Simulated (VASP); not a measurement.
## Zn (Zinc) with PBE: from relaxation to properties

Aim: relax Zn (Zinc), then compute properties on the relaxed cell. The steps: relaxing cell and atoms (PBE), density, ELF and potential (PBE), band structure (PBE), total and projected DOS (PBE), field gradients at the nuclei (PBE) and optical spectrum (PBE). The start is a cell from a database of measured crystal structures.

Calculated with VASP 6.6.1; PBE; plane waves and PAW (Zn).

## Step 1: Set-up

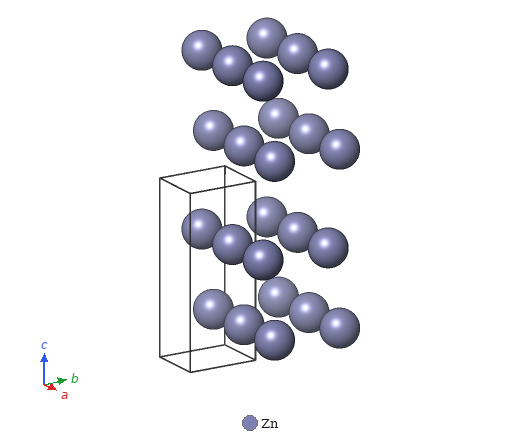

The cell as given, slightly off an axis (zinc blue). 3×2×2 cells are drawn.

As a file:

```cif
data_structure
_symmetry_space_group_name_H-M 'P6_3/mmc'
_symmetry_Int_Tables_number 194
_cell_length_a 2.6648
_cell_length_b 2.6648
_cell_length_c 4.9467
_cell_angle_alpha 90.000
_cell_angle_beta 90.000
_cell_angle_gamma 120.000
_cell_volume 30.42
loop_
_atom_site_label
_atom_site_type_symbol
_atom_site_symmetry_multiplicity
_atom_site_Wyckoff_symbol
_atom_site_fract_x
_atom_site_fract_y
_atom_site_fract_z
_atom_site_occupancy
Zn1 Zn 2 c 0.33333 0.66667 0.25000 1
```

## Step 2: Relaxing cell and atoms (PBE)

Properties are meant for the cell that this level of theory prefers, so cell and atoms are relaxed first (ISIF = 3) until forces and stress are small; EDIFFG sets the threshold. PBE, the usual starting point, adds the gradient of the density.

INCAR reads:

```
SYSTEM = Zn
PREC = Accurate
ENCUT = 400
EDIFF = 1E-06
NELM = 100
ISMEAR = 1
SIGMA = 0.2
LREAL = .FALSE.
ALGO = Normal
GGA = PE
NBANDS = 18
LORBIT = 11
LWAVE = .FALSE.
LCHARG = .FALSE.
KPAR = 2
IBRION = 2
NSW = 60
ISIF = 3
EDIFFG = -0.01
```

POSCAR reads:

```
Zn
1.0
    2.6648000000      0.0000000000      0.0000000000
   -1.3324000000      2.3077844960      0.0000000000
    0.0000000000      0.0000000000      4.9467000000
Zn
2
Direct
    0.3333333333      0.6666666667      0.2500000000
    0.6666666667      0.3333333333      0.7500000000
```

KPOINTS reads:

```
Automatic mesh
0
Gamma
10 10 5
0 0 0
```

PAW data sets: Zn (PBE family, release 64).

The run is started by

```
mpirun -np 2 vasp_std
```

Log:

```text
[banner, memory and clock lines left out]
running    2 mpi-ranks, on    1 nodes
 distrk:  each k-point on    1 cores,    2 groups
 distr:  one band on    1 cores,    1 groups

 POSCAR found type information on POSCAR Zn
 POSCAR found :  1 types and       2 ions
 LDA part: xc-table for (Slater+PW92), standard interpolation
 POSCAR, INCAR and KPOINTS ok, starting setup
 FFT: planning ... GRIDC
 FFT: planning ... GRID_SOFT
 FFT: planning ... GRID
 WAVECAR not read
 entering main loop
       N       E                     dE             d eps       ncg     rms          rms(c)
DAV:   1     0.992895410762E+02    0.99290E+02   -0.10796E+04  1544   0.178E+03
DAV:   2     0.136165625126E+01   -0.97928E+02   -0.95515E+02  1526   0.273E+02
DAV:   3    -0.241774044533E+01   -0.37794E+01   -0.37670E+01  1704   0.628E+01
DAV:   4    -0.243681076089E+01   -0.19070E-01   -0.19066E-01  1728   0.460E+00
DAV:   5    -0.243683620487E+01   -0.25444E-04   -0.25444E-04  1608   0.146E-01    0.396E+00
DAV:   6    -0.224147814951E+01    0.19536E+00   -0.83866E-01  1630   0.194E+01    0.299E+00
DAV:   7    -0.223218641870E+01    0.92917E-02   -0.27341E-02  1920   0.284E+00    0.154E+00
DAV:   8    -0.222757225243E+01    0.46142E-02   -0.17457E-03  2004   0.639E-01    0.465E-02
DAV:   9    -0.222757870178E+01   -0.64493E-05   -0.23083E-04  2028   0.200E-01    0.345E-02
DAV:  10    -0.222758188830E+01   -0.31865E-05   -0.22558E-05  1586   0.569E-02    0.280E-03
DAV:  11    -0.222758167034E+01    0.21796E-06   -0.84790E-08   890   0.328E-03
   1 F= -.22275817E+01 E0= -.22277943E+01  d E =-.222758E+01
 curvature:   0.00 expect dE= 0.000E+00 dE for cont linesearch  0.000E+00
 trial: gam= 0.00000 g(F)=  0.244E-46 g(S)=  0.144E-02 ort = 0.000E+00 (trialstep = 0.100E+01)
 search vector abs. value=  0.144E-02
 bond charge predicted
       N       E                     dE             d eps       ncg     rms          rms(c)
DAV:   1    -0.225254304646E+01   -0.24961E-01   -0.27296E-01  1652   0.890E+00    0.111E+00
DAV:   2    -0.223188701473E+01    0.20656E-01   -0.75990E-02  1638   0.572E+00    0.399E-01
DAV:   3    -0.222930721284E+01    0.25798E-02   -0.18612E-03  1790   0.702E-01    0.218E-01
DAV:   4    -0.222823953637E+01    0.10677E-02   -0.51927E-04  1964   0.383E-01    0.184E-02
DAV:   5    -0.222824286684E+01   -0.33305E-05   -0.74157E-05  1600   0.884E-02    0.585E-03
DAV:   6    -0.222824189441E+01    0.97243E-06   -0.19002E-06  1258   0.136E-02
   2 F= -.22282419E+01 E0= -.22283475E+01  d E =-.660224E-03
[...]
3 F= -.22282415E+01 E0= -.22283515E+01  d E =-.659872E-03
[...]
4 F= -.22282428E+01 E0= -.22283513E+01  d E =-.661172E-03
[...]
5 F= -.22282905E+01 E0= -.22283760E+01  d E =-.476776E-04
 trial-energy change:   -0.000048  1 .order   -0.000039   -0.000101    0.000024
 step:   0.8557(harm=  0.8037)  dis= 0.00000  next Energy=    -2.228292 (dE=-0.493E-04)
 bond charge predicted
       N       E                     dE             d eps       ncg     rms          rms(c)
DAV:   1    -0.222830508885E+01   -0.15456E-04   -0.26336E-04  1768   0.208E-01    0.291E-02
DAV:   2    -0.222829051645E+01    0.14572E-04   -0.40516E-05  1772   0.127E-01    0.133E-02
DAV:   3    -0.222828761121E+01    0.29052E-05   -0.14827E-06  1170   0.209E-02    0.664E-03
DAV:   4    -0.222828686949E+01    0.74172E-06   -0.92160E-07   942   0.141E-02
   6 F= -.22282869E+01 E0= -.22283748E+01  d E =-.440273E-04
 curvature:  -0.41 expect dE=-0.301E-05 dE for cont linesearch -0.269E-05
 trial: gam=-0.19563 g(F)=  0.977E-47 g(S)=  0.740E-05 ort = 0.271E-04 (trialstep = 0.965E+00)
 search vector abs. value=  0.105E-05
 reached required accuracy - stopping structural energy minimisation
```

Run time: 12 s. Hardware: 2 MPI ranks of Intel Xeon Platinum 8488C (Sapphire Rapids), shared host; peak memory 0.27 GiB; 22 s of CPU time.

Lines that name or quote the potential files are left out of all logs, and their timing lines are given in words.

OUTCAR, selected parts (step 2):

```text
ion  position               nearest neighbor table
   1  0.333  0.667  0.250-   2 2.91   2 2.91   2 2.91   2 2.91   2 2.91   2 2.91
   2  0.667  0.333  0.750-   1 2.91   1 2.91   1 2.91   1 2.91   1 2.91   1 2.91

  LATTYP: Found a hexagonal cell.
 ALAT       =     2.6648000000
 C/A-ratio  =     1.8563119183

 Subroutine GETGRP returns: Found 24 space group operations
 (whereof 12 operations were pure point group operations)

The static configuration has the point symmetry D_3d.
 The point group associated with its full space group is D_6h.

 Found     42 irreducible k-points:

   k-points           NKPTS =     42   k-points in BZ     NKDIM =     42   number of bands    NBANDS=     18

   dimension x,y,z NGX =    18 NGY =   18 NGZ =   32
   dimension x,y,z NGXF=    36 NGYF=   36 NGZF=   64

   ENCUT  =  400.0 eV  29.40 Ry    5.42 a.u.   4.35  4.35  8.07*2*pi/ulx,y,z

   NELECT =      24.0000    total number of electrons

 k-points in reciprocal lattice and weights: Automatic mesh
   0.00000000  0.00000000  0.00000000       0.002
   0.10000000  0.00000000  0.00000000       0.012
   0.20000000  0.00000000  0.00000000       0.012
   0.30000000  0.00000000  0.00000000       0.012
   0.40000000  0.00000000  0.00000000       0.012
   0.50000000  0.00000000  0.00000000       0.006
   0.10000000  0.10000000  0.00000000       0.012
   0.20000000  0.10000000  0.00000000       0.024
   0.30000000  0.10000000  0.00000000       0.024
[...]
0.40000000  0.20000000  0.40000000       0.024
   0.30000000  0.30000000  0.40000000       0.024

 average (electrostatic) potential at core
       1 -36.8764       2 -36.8764

 E-fermi :   2.9650

 k-point     1 :       0.0000    0.0000    0.0000
  band No.  band energies     occupation
    ...
      9      -4.1537      2.00000
     10      -3.9493      2.00000
     11      -3.9493      2.00000
     12      -0.5373      2.00000
     13       0.0534      2.00000
     14      16.6270      0.00000
     15      20.3134      0.00000
     16      20.7930      0.00000
     17      20.7930      0.00000
     18      22.4284      0.00000

 k-point     2 :       0.1000    0.0000    0.0000
  band No.  band energies     occupation
    ...
      9      -4.1803      2.00000
     10      -4.0976      2.00000
     11      -3.9469      2.00000
     12      -0.0729      2.00000
     13       0.2122      2.00000
     14      16.9009      0.00000
     15      16.9453      0.00000
     16      18.8027      0.00000
     17      20.1214      0.00000
     18      20.9500      0.00000

 k-point     3 :       0.2000    0.0000    0.0000
  band No.  band energies     occupation
    ...
      9      -4.2462      2.00000
     10      -4.2436      2.00000
     11      -3.9466      2.00000
     12       0.7561      2.00000
     13       1.1277      2.00000
     14      12.2139      0.00000
     15      16.5893      0.00000
     16      17.4875      0.00000
     17      17.7029      0.00000
     18      19.2093      0.00000

  Total        0.0019996      0.0019996      0.0172870     -0.0000000      0.0000000     -0.0000000
  in kB        0.1059918      0.1059918      0.9163149     -0.0000000      0.0000000     -0.0000000
  external PRESSURE =       0.3760995 kB  Pullay stress =       0.0000000 kB

  energy-cutoff  :      400.00
  volume of cell :       30.23
      direct lattice vectors                 reciprocal lattice vectors
     2.653719677 -0.000000000  0.000000000     0.376829553  0.217562644 -0.000000000
    -1.326859839  2.298188655 -0.000000000     0.000000000  0.435125288 -0.000000000
     0.000000000  0.000000000  4.956143764     0.000000000  0.000000000  0.201769773

 POSITION                                       TOTAL-FORCE (eV/Angst)
 -----------------------------------------------------------------------------------
     -0.00000      1.53213      1.23904        -0.000000     -0.000000      0.000000
      1.32686      0.76606      3.71711         0.000000      0.000000     -0.000000
 -----------------------------------------------------------------------------------
    total drift:                               -0.000000      0.000000     -0.000000

  FREE ENERGIE OF THE ION-ELECTRON SYSTEM (eV)
  ---------------------------------------------------
  free  energy   TOTEN  =        -2.2282868695 eV

  energy  without entropy=       -2.2285506774  energy(sigma->0) =       -2.22837481

 reached required accuracy - stopping structural energy minimisation

 total charge
# of ion       s       p       d       tot
------------------------------------------
    1        0.597   0.450   9.720  10.767
    2        0.597   0.450   9.720  10.767
--------------------------------------------------
tot          1.193   0.899  19.441  21.533

[... 3 further parts left out ...]
```

The k-mesh is coarse for a metal. The run keeps the 24 symmetry operations of its start, so it cannot find a distortion of lower symmetry.

Relaxation path:

```csv
step,energy less that of the first step (eV),largest force (eV/Å),pressure (GPa),volume (Å³)
1,0.0000,0.0000,-0.56,30.42
2,-0.0007,0.0000,0.15,30.19
3,-0.0007,0.0000,0.08,30.20
4,-0.0007,0.0000,0.14,30.19
5,-0.0007,0.0000,-0.18,30.23
6,-0.0007,0.0000,0.04,30.23
```

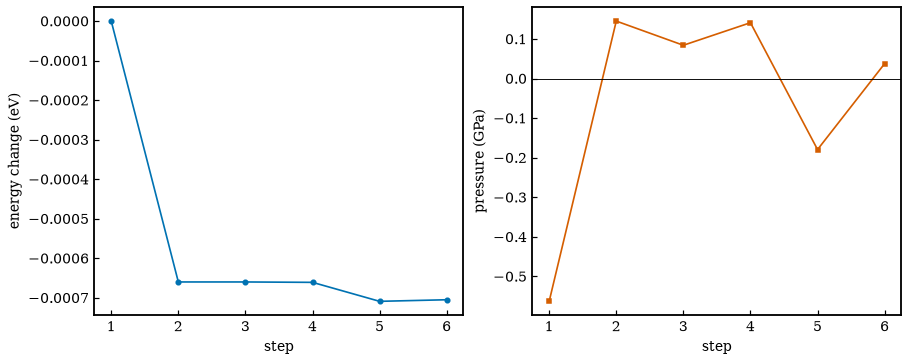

Energy and pressure along the relaxation.

```csv
"conventional cell, symmetrised",before,after,change
a (Å),2.665,2.654,-0.4 %
b (Å),2.665,2.654,-0.4 %
c (Å),4.947,4.956,+0.2 %
volume (Å³/atom),15.21,15.11,-0.6 %
```

The relaxed structure:

```cif
data_structure
_symmetry_space_group_name_H-M 'P 1'
_symmetry_Int_Tables_number 1
_cell_length_a 2.6537
_cell_length_b 2.6537
_cell_length_c 4.9561
_cell_angle_alpha 90.000
_cell_angle_beta 90.000
_cell_angle_gamma 120.000
_cell_volume 30.23
loop_
_atom_site_label
_atom_site_type_symbol
_atom_site_fract_x
_atom_site_fract_y
_atom_site_fract_z
_atom_site_occupancy
Zn1 Zn 0.33333 0.66667 0.25000 1
Zn2 Zn 0.66667 0.33333 0.75000 1
```

This step gave:

- electrons: 24
- bands: 18
- irreducible k-points: 42
- symmetry operations: 24
- free energy (TOTEN): -2.228 eV
- energy at zero smearing: -2.228 eV
- Fermi energy: 2.965 eV
- pressure: 0.03761 GPa
- metallic: yes
- SCF cycles over all ionic steps: 34

It ends with forces that vanish by symmetry and a pressure of 0.04 GPa. The volume lies -0.6 % from that of the database's start, which holds the thermal and zero-point expansion of its experiment.

## Step 3: Density, ELF and potential (PBE)

A single point on the relaxed cell gives a clean self-consistent state, with density, ELF and potential written out.

Changes to INCAR since step 2:

```diff
@@ -13,7 +13,5 @@
 LWAVE = .FALSE.
-LCHARG = .FALSE.
-KPAR = 2
-IBRION = 2
-NSW = 60
-ISIF = 3
-EDIFFG = -0.01
+LCHARG = .TRUE.
+ISIF = 2
+LELF = .TRUE.
+LVHAR = .TRUE.
```

POSCAR reads:

```
Zn
1.0
    2.6537196771      0.0000000000      0.0000000000
   -1.3268598386      2.2981886549      0.0000000000
    0.0000000000      0.0000000000      4.9561437643
Zn
2
Direct
    0.3333333333      0.6666666667      0.2500000000
    0.6666666667      0.3333333333      0.7500000000
```

KPOINTS is that of step 2.

The run is started by

```
mpirun -np 2 vasp_std
```

Log:

```text
[banner, memory and clock lines left out]
running    2 mpi-ranks, on    1 nodes
 distrk:  each k-point on    2 cores,    1 groups
 distr:  one band on    1 cores,    2 groups

 POSCAR found type information on POSCAR Zn
 POSCAR found :  1 types and       2 ions
 LDA part: xc-table for (Slater+PW92), standard interpolation
 POSCAR, INCAR and KPOINTS ok, starting setup
 FFT: planning ... GRIDC
 FFT: planning ... GRID_SOFT
 FFT: planning ... GRID
 WAVECAR not read
 entering main loop
       N       E                     dE             d eps       ncg     rms          rms(c)
DAV:   1     0.946793642212E+02    0.94679E+02   -0.10807E+04  1576   0.179E+03
DAV:   2     0.124532774374E+01   -0.93434E+02   -0.90466E+02  1524   0.265E+02
DAV:   3    -0.242268625863E+01   -0.36680E+01   -0.36585E+01  1754   0.610E+01
DAV:   4    -0.244061546276E+01   -0.17929E-01   -0.17926E-01  1704   0.436E+00
DAV:   5    -0.244064042879E+01   -0.24966E-04   -0.24966E-04  1642   0.143E-01    0.403E+00
DAV:   6    -0.224183692397E+01    0.19880E+00   -0.84931E-01  1658   0.195E+01    0.302E+00
DAV:   7    -0.223225948076E+01    0.95774E-02   -0.27870E-02  1908   0.287E+00    0.156E+00
DAV:   8    -0.222753383700E+01    0.47256E-02   -0.17685E-03  2040   0.648E-01    0.469E-02
DAV:   9    -0.222753963472E+01   -0.57977E-05   -0.23891E-04  2002   0.206E-01    0.343E-02
DAV:  10    -0.222754267001E+01   -0.30353E-05   -0.23648E-05  1606   0.592E-02    0.282E-03
DAV:  11    -0.222754245968E+01    0.21033E-06   -0.88044E-08   904   0.309E-03
   1 F= -.22275425E+01 E0= -.22276304E+01  d E =0.263823E-03
```

It took 4.4 s on 2 MPI ranks; peak memory 0.22 GiB; 7.8 s of CPU time.

From OUTCAR (step 3):

```text
  LATTYP: Found a hexagonal cell.
 ALAT       =     2.6537196771
 C/A-ratio  =     1.8676214398

 Found     42 irreducible k-points:

   ENCUT  =  400.0 eV  29.40 Ry    5.42 a.u.   4.33  4.33  8.08*2*pi/ulx,y,z

   NELECT =      24.0000    total number of electrons

 E-fermi :   2.9650

 k-point     1 :       0.0000    0.0000    0.0000
  band No.  band energies     occupation
    ...
      9      -4.1538      2.00000
     10      -3.9494      2.00000
     11      -3.9494      2.00000
     12      -0.5373      2.00000
     13       0.0533      2.00000
     14      16.6270      0.00000
     15      20.3134      0.00000
     16      20.7929      0.00000
     17      20.7929      0.00000
     18      22.4284      0.00000

 k-point     2 :       0.1000   -0.0000    0.0000
  band No.  band energies     occupation
    ...
      9      -4.1804      2.00000
     10      -4.0976      2.00000
     11      -3.9468      2.00000
     12      -0.0729      2.00000
     13       0.2122      2.00000
     14      16.9008      0.00000
     15      16.9453      0.00000
     16      18.8026      0.00000
     17      20.1214      0.00000
     18      20.9501      0.00000

  Total        0.0036503      0.0036503      0.0231427     -0.0000000      0.0000000      0.0000000
  in kB        0.1934907      0.1934907      1.2267024     -0.0000000      0.0000000      0.0000000
  external PRESSURE =       0.5378946 kB  Pullay stress =       0.0000000 kB

  energy-cutoff  :      400.00
  volume of cell :       30.23
      direct lattice vectors                 reciprocal lattice vectors
     2.653719677  0.000000000  0.000000000     0.376829553  0.217562644  0.000000000
    -1.326859839  2.298188655  0.000000000     0.000000000  0.435125288  0.000000000
     0.000000000  0.000000000  4.956143764     0.000000000  0.000000000  0.201769773

 POSITION                                       TOTAL-FORCE (eV/Angst)
 -----------------------------------------------------------------------------------
     -0.00000      1.53213      1.23904         0.000000     -0.000000      0.000000
      1.32686      0.76606      3.71711        -0.000000      0.000000      0.000000
 -----------------------------------------------------------------------------------
    total drift:                               -0.000000      0.000000      0.000000

  FREE ENERGIE OF THE ION-ELECTRON SYSTEM (eV)
  ---------------------------------------------------
  free  energy   TOTEN  =        -2.2275424597 eV

  energy  without entropy=       -2.2278062824  energy(sigma->0) =       -2.22763040

[... 6 parts as in an earlier step ...]

[... 6 further parts left out ...]
```

Numbers from this step:

- SCF cycles: 11
- pressure: 0.05379 GPa

Valence electrons inside each PAW sphere by angular momentum. Sphere charges, by row:

```csv
atom,s (e),p (e),d (e),tot (e)
Zn1,0.597,0.45,9.72,10.77
Zn2,0.597,0.45,9.72,10.77
```

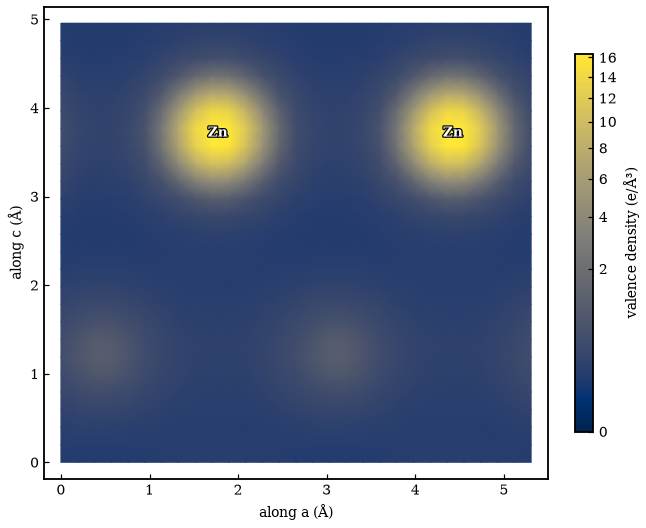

Valence density in the ac plane at fractional y = 0.333, with atoms of Zn within 0.2 Å of it. It is the smooth field of the valence electrons, not physical close to the nuclei. The colour scale is stretched toward low values.

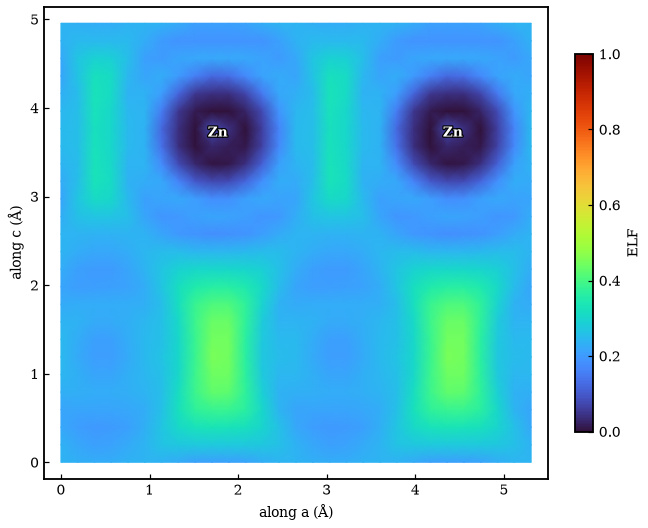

ELF in the ac plane at fractional y = 0.333, with atoms of Zn within 0.2 Å of it. It is the smooth field of the valence electrons, not physical close to the nuclei.

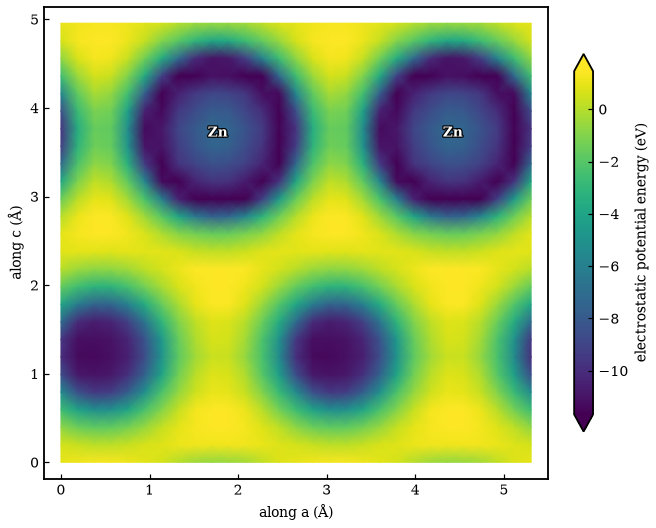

Electrostatic potential energy in the ac plane at fractional y = 0.333, with atoms of Zn within 0.2 Å of it. With pseudopotentials it is smooth inside the atoms' cores, unlike the true potential.

In this run the pressure is 0.05 GPa, small enough to go on.

(Part 1 of 3 ends here.)

[Lines on the potential files, build, host, timing and source positions are cut from VASP's logs without a mark.]

[Logs are printed without paths, hosts, clocks, repeated set-up lines and the standing remarks that a program may print on its own settings, such as how far it seeks lower states.]

[Hosts, paths, dates, database ids (printed as entryN), source tags and the programs' standing remarks are cut or masked in the printed files.]

[A measured line is paired with the nearest computed mode of its activity, which favours agreement.]

[In band tables of VASP the shares of atoms and orbitals are scaled to a sum of 1 inside the atoms' spheres.]
